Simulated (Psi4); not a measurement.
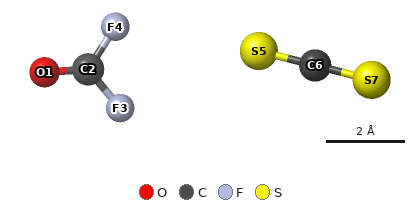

Fig. 1: The structure as given in the input (ball-and-stick view, seen at a tilt; atoms are numbered from 1 in the order of the input). Bond lengths as drawn: C–F 1.32 Å, C–O 1.16 Å and C–S 1.55 Å.

# Run report: C₂F₂OS₂, interaction calculation (part 1 of 2)

The run: interaction calculation of C₂F₂OS₂, SMILES O=C(F)F.S=C=S. Method and program: PBE0/def2-TZVP, RKS (Psi4 1.11).

The geometry comes from this level: GFN2-xTB.

## The input (run.py)
```python
import psi4

psi4.set_memory('1600 MB')
psi4.set_num_threads(1)
psi4.core.set_output_file('run.log', False)

geom = psi4.geometry("""
0 1
O     -3.079370    -1.619750     0.429610
C     -2.041670    -1.300620     0.024220
F     -0.869380    -1.743590     0.427870
F     -1.804760    -0.430210    -0.934140
--
0 1
S      1.621640     1.399410    -0.266390
C      3.029770     1.980190     0.020890
S      4.438120     2.560450     0.306650
symmetry c1
no_reorient
no_com
""")

psi4.set_options({
    'basis': 'def2-TZVP',
})

result, w = psi4.energy('PBE0', bsse_type='nocp', return_wfn=True)
print('E =', round(result, 9))
for k, v in sorted(psi4.core.scalar_variables().items()):
    print(f'{k:45s} {v:18.10f}')
```

Launch command:
```bash
python run.py
```

## Output
```
Psi4 1.11 release

   => Loading Basis Set <=

    Name: DEF2-TZVP
    Role: ORBITAL
    Keyword: BASIS

         ---------------------------------------------------------
                                   SCF
                              RKS Reference
                        1 Threads,   1525 MiB Core
         ---------------------------------------------------------

  ==> Geometry <==

    Molecular point group: c1
    Full point group: C1

    Geometry (in Bohr), charge = 0, multiplicity = 1:

       Center              X                  Y                   Z               Mass
    ------------   -----------------  -----------------  -----------------  -----------------
         O           -5.819165938951    -3.060883891710     0.811845240758    15.994914619570
         C           -3.858197138563    -2.457815593293     0.045769166759    12.000000000000
         F           -1.642890098950    -3.294907575087     0.808557117300    18.998403162730
         F           -3.410502122181    -0.812979076433    -1.765268762835    18.998403162730

  Running in c1 symmetry.

  Rotational constants: A =      0.33524  B =      0.04411  C =      0.04047 [cm^-1]
  Rotational constants: A =  10050.25968  B =   1322.40734  C =   1213.33569 [MHz]
  Nuclear repulsion =  120.068323748775370

  Charge       = 0
  Multiplicity = 1
  Electrons    = 32
  Nalpha       = 16
  Nbeta        = 16

  ==> Algorithm <==

  SCF Algorithm Type is DF.
  DIIS enabled.
  MOM disabled.
  Fractional occupation disabled.
  Guess Type is SAD.
  Energy threshold   = 1.00e-06
  Density threshold  = 1.00e-06
  Integral threshold = 1.00e-12

  ==> Primary Basis <==

  Basis Set: DEF2-TZVP
    Blend: DEF2-TZVP
    Number of shells: 44
    Number of basis functions: 124
    Number of Cartesian functions: 144
    Spherical Harmonics?: true
    Max angular momentum: 3

  ==> DFT Potential <==

   => LibXC <=

    Version 7.1.2

   => Composite Functional: PBE0 <=

    PBE0 Hyb-GGA Exchange-Correlation Functional

    Deriv               =              1
    GGA                 =           TRUE
    Meta                =          FALSE

    Exchange Hybrid     =           TRUE
    MP2 Hybrid          =          FALSE

   => Exchange Functionals <=

    0.7500   Perdew, Burke & Ernzerhof

   => Exact (HF) Exchange <=

    0.2500               HF

   => Correlation Functionals <=

    1.0000   Perdew, Burke & Ernzerhof

   => LibXC Density Thresholds  <==

    XC_HYB_GGA_XC_PBEH:  1.00E-15

   => Molecular Quadrature <=

    Radial Scheme          =       TREUTLER
    Pruning Scheme         =           NONE
    Nuclear Scheme         =       TREUTLER

    Blocking Scheme        =         OCTREE
    BS radius alpha        =              1
    Pruning alpha          =              1
    Radial Points          =             75
    Spherical Points       =            302
    Total Points           =          87713
    Total Blocks           =            707
    Max Points             =            255
    Max Functions          =            121
    Weights Tolerance      =       1.00E-15

   => Loading Basis Set <=

    Name: (DEF2-TZVP AUX)
    Role: JKFIT
    Keyword: DF_BASIS_SCF

  ==> Integral Setup <==

  DFHelper Memory: AOs need 0.039 GiB; user supplied 0.863 GiB.
  SCF_SUBTYPE=INCORE selected. In-core MEM_DF algorithm will be used.
  Using in-core AOs.

  ==> MemDFJK: Density-Fitted J/K Matrices <==

    J tasked:                   Yes
    K tasked:                   Yes
    wK tasked:                   No
    Memory [MiB]:               883
    Algorithm:                 Core
    Schwarz Cutoff:           1E-12
    Mask sparsity (%):       1.1707
    Fitting Condition:        1E-10

   => Auxiliary Basis Set <=

  Basis Set: (DEF2-TZVP AUX)
    Blend: DEF2-UNIVERSAL-JKFIT
    Number of shells: 100
    Number of basis functions: 306
    Number of Cartesian functions: 368
    Spherical Harmonics?: true
    Max angular momentum: 4

  Cached 100.0% of DFT collocation blocks in 0.254 [GiB].

  Minimum eigenvalue in the overlap matrix is 1.0468304945E-03.
  Reciprocal condition number of the overlap matrix is 1.8257013819E-04.
    Using symmetric orthogonalization.

  ==> Pre-Iterations <==

  SCF Guess: Superposition of Atomic Densities via on-the-fly atomic UHF (no occupation information).

   -------------------------
    Irrep   Nso     Nmo
   -------------------------
     A        124     124
   -------------------------
    Total     124     124
   -------------------------

  ==> Iterations <==

                           Total Energy        Delta E     RMS |[F,P]|

   @DF-RKS iter SAD:  -312.54196022704059   -3.12542e+02   0.00000e+00
   @DF-RKS iter   1:  -312.70600889426748   -1.64049e-01   5.40133e-03 ADIIS/DIIS
   @DF-RKS iter   2:  -312.37353637814977    3.32473e-01   9.31967e-03 ADIIS/DIIS
   @DF-RKS iter   3:  -312.83991105284906   -4.66375e-01   1.36010e-03 ADIIS/DIIS
   @DF-RKS iter   4:  -312.84841649358435   -8.50544e-03   4.13170e-04 ADIIS/DIIS
   @DF-RKS iter   5:  -312.84906821629716   -6.51723e-04   1.17545e-04 ADIIS/DIIS
   @DF-RKS iter   6:  -312.84914308191139   -7.48656e-05   1.77523e-05 DIIS
   @DF-RKS iter   7:  -312.84914483493685   -1.75303e-06   2.19485e-06 DIIS
   @DF-RKS iter   8:  -312.84914486554328   -3.06064e-08   2.86594e-07 DIIS
  Energy and wave function converged.

  ==> Post-Iterations <==

   Electrons on quadrature grid:
      Ntotal   =   32.0000160295 ; deviation = 1.603e-05

    Orbital Energies [Eh]
    ---------------------

    Doubly Occupied:

       1A    -24.848963     2A    -24.848727     3A    -19.260802
       4A    -10.483197     5A     -1.377126     6A     -1.302944
       7A     -1.159023     8A     -0.722875     9A     -0.651451
      10A     -0.604429    11A     -0.575227    12A     -0.505083
      13A     -0.503049    14A     -0.483189    15A     -0.429588
      16A     -0.385368

    Virtual:

      17A     -0.012806    18A      0.044599    19A      0.178569
      20A      0.181063    21A      0.190662    22A      0.224734
      23A      0.268245    24A      0.394811    25A      0.459791
      26A      0.475712    27A      0.484727    28A      0.555772
      29A      0.557324    30A      0.584243    31A      0.605959
      32A      0.687543    33A      0.699638    34A      0.711061
      35A      0.721086    36A      0.817383    37A      0.844861
      38A      0.902224    39A      0.929178    40A      1.187342
      41A      1.202724    42A      1.310958    43A      1.377646
      44A      1.454775    45A      1.528891    46A      1.716576
      47A      1.723057    48A      1.855758    49A      1.868725
      50A      1.898231    51A      2.041074    52A      2.047858
      53A      2.199300    54A      2.220812    55A      2.265834
      56A      2.283218    57A      2.291752    58A      2.368659
      59A      2.403130    60A      2.579865    61A      2.698900
      62A      2.861027    63A      2.883236    64A      2.908739
      65A      2.968435    66A      2.994863    67A      3.018270
      68A      3.019096    69A      3.077232    70A      3.102966
      71A      3.172811    72A      3.359738    73A      3.400682
      74A      3.528131    75A      3.619647    76A      3.684292
      77A      3.685780    78A      3.710877    79A      3.775941
      80A      3.890368    81A      4.014177    82A      4.373015
      83A      4.858911    84A      4.966460    85A      5.145263
      86A      5.281090    87A      5.550358    88A      5.693533
      89A      6.071366    90A      6.162143    91A      6.289161
      92A      6.335524    93A      6.412731    94A      6.697840
      95A      6.699682    96A      6.808517    97A      6.819616
      98A      6.822460    99A      6.828562   100A      6.832546
     101A      6.893441   102A      6.988417   103A      7.044091
     104A      7.088047   105A      7.186100   106A      7.270698
     107A      7.374171   108A      7.498663   109A      7.508175
     110A      8.057721   111A      8.257039   112A      8.330706
     113A      8.345333   114A      8.386168   115A      8.736286
     116A      8.743051   117A      8.845657   118A      8.931543
     119A      8.992218   120A      9.014484   121A     23.276952
     122A     43.806339   123A     57.040668   124A     57.149204

    Final Occupation by Irrep:
              A
    DOCC [    16 ]
    NA   [    16 ]
    NB   [    16 ]

  @DF-RKS Final Energy:  -312.84914486554328

   => Energetics <=

    Nuclear Repulsion Energy =            120.0683237487753701
    One-Electron Energy =                -670.8350547365919283
    Two-Electron Energy =                 264.1803318003729260
    DFT Exchange-Correlation Energy =     -26.2627456780996056
    Empirical Dispersion Energy =           0.0000000000000000
    VV10 Nonlocal Energy =                  0.0000000000000000
    Total Energy =                       -312.8491448655432805

Computation Completed

Properties will be evaluated at   0.000000,   0.000000,   0.000000 [a0]

Properties computed using the SCF density matrix

 Multipole Moments:

 ------------------------------------------------------------------------------------
     Multipole            Electronic (a.u.)      Nuclear  (a.u.)        Total (a.u.)
 ------------------------------------------------------------------------------------

 L = 1.  Multiply by 2.5417464519 to convert [e a0] to [Debye]
 Dipole X            :        115.5303546         -115.1830403            0.3473142
 Dipole Y            :         76.3137438          -76.2049446            0.1087992
 Dipole Z            :          1.7056865           -1.8410279           -0.1353414
 Magnitude           :                                                    0.3883063

 ------------------------------------------------------------------------------------

	total time  =          5 seconds =       0.08 minutes

    Psi4 run time: 0:00:05.33

    -----------------------------------------------------------------------
                               Psi4 1.11 release

    h
    h
    h

    -----------------------------------------------------------------------

    Memory:     1.5 GiB
    Threads:    1
                ecpint, einsums, f̶o̶r̶t̶e̶, gauxc, gcp, g̶d̶m̶a̶, geometric, g̶p̶u̶_̶d̶f̶c̶c̶,
                i̶n̶t̶e̶g̶r̶a̶t̶o̶r̶x̶x̶, i̶p̶i̶, libefp, m̶d̶i̶, m̶p̶2̶d̶, m̶r̶c̶c̶, ooo,
                o̶p̶e̶n̶f̶e̶r̶m̶i̶o̶n̶p̶s̶i̶4̶, pcmsolver, p̶s̶i̶4̶f̶o̶c̶k̶c̶i̶, p̶s̶i̶x̶a̶s̶,
                p̶y̶e̶i̶n̶s̶u̶m̶s̶, r̶e̶s̶p̶, s̶i̶m̶i̶n̶t̶, s̶n̶s̶m̶p̶2̶,
                v̶2̶r̶d̶m̶_̶c̶a̶s̶s̶c̶f̶

  ==> Geometry <==

    Molecular point group: c1
    Full point group: C1

    Geometry (in Bohr), charge = 0, multiplicity = 1:

       Center              X                  Y                   Z               Mass
    ------------   -----------------  -----------------  -----------------  -----------------
         S            3.064455474087     2.644501637227    -0.503404142561    31.972071174400
         C            5.725435523128     3.742016776370     0.039476378761    12.000000000000
         S            8.386831311917     4.838549257929     0.579484516372    31.972071174400

  Running in c1 symmetry.

  Rotational constants: A =      1.90834  B =      0.01479  C =      0.01468 [cm^-1]
  Rotational constants: A =  57210.57362  B =    443.43101  C =    440.02048 [MHz]
  Nuclear repulsion =  109.255458905696855

  Charge       = 0
  Multiplicity = 1
  Electrons    = 38
  Nalpha       = 19
  Nbeta        = 19

  ==> Primary Basis <==

  Basis Set: DEF2-TZVP
    Blend: DEF2-TZVP
    Number of shells: 37
    Number of basis functions: 105
    Number of Cartesian functions: 120
    Spherical Harmonics?: true
    Max angular momentum: 3

   => Molecular Quadrature <=

    Radial Scheme          =       TREUTLER
    Pruning Scheme         =           NONE
    Nuclear Scheme         =       TREUTLER

    Blocking Scheme        =         OCTREE
    BS radius alpha        =              1
    Pruning alpha          =              1
    Radial Points          =             75
    Spherical Points       =            302
    Total Points           =          62946
    Total Blocks           =            556
    Max Points             =            256
    Max Functions          =            100
    Weights Tolerance      =       1.00E-15

  ==> Integral Setup <==

  DFHelper Memory: AOs need 0.030 GiB; user supplied 0.958 GiB.
  SCF_SUBTYPE=INCORE selected. In-core MEM_DF algorithm will be used.
  Using in-core AOs.

  ==> MemDFJK: Density-Fitted J/K Matrices <==

    J tasked:                   Yes
    K tasked:                   Yes
    wK tasked:                   No
    Memory [MiB]:               981
    Algorithm:                 Core
    Schwarz Cutoff:           1E-12
    Mask sparsity (%):       1.6327
    Fitting Condition:        1E-10

   => Auxiliary Basis Set <=

  Basis Set: (DEF2-TZVP AUX)
    Blend: DEF2-UNIVERSAL-JKFIT
    Number of shells: 101
    Number of basis functions: 331
    Number of Cartesian functions: 399
    Spherical Harmonics?: true
    Max angular momentum: 4

  Cached 100.0% of DFT collocation blocks in 0.159 [GiB].

  Minimum eigenvalue in the overlap matrix is 7.8546475441E-04.
  Reciprocal condition number of the overlap matrix is 1.5504798330E-04.
    Using symmetric orthogonalization.

  ==> Pre-Iterations <==

  SCF Guess: Superposition of Atomic Densities via on-the-fly atomic UHF (no occupation information).

   -------------------------
    Irrep   Nso     Nmo
   -------------------------
     A        105     105
   -------------------------
    Total     105     105
   -------------------------

  ==> Iterations <==

                           Total Energy        Delta E     RMS |[F,P]|
```

Timing: the Psi4 run behind this (7 atoms in its input) took 24 s on one thread of AMD EPYC 7B13 (Zen 3). The host was shared with other jobs, which can slow a run.
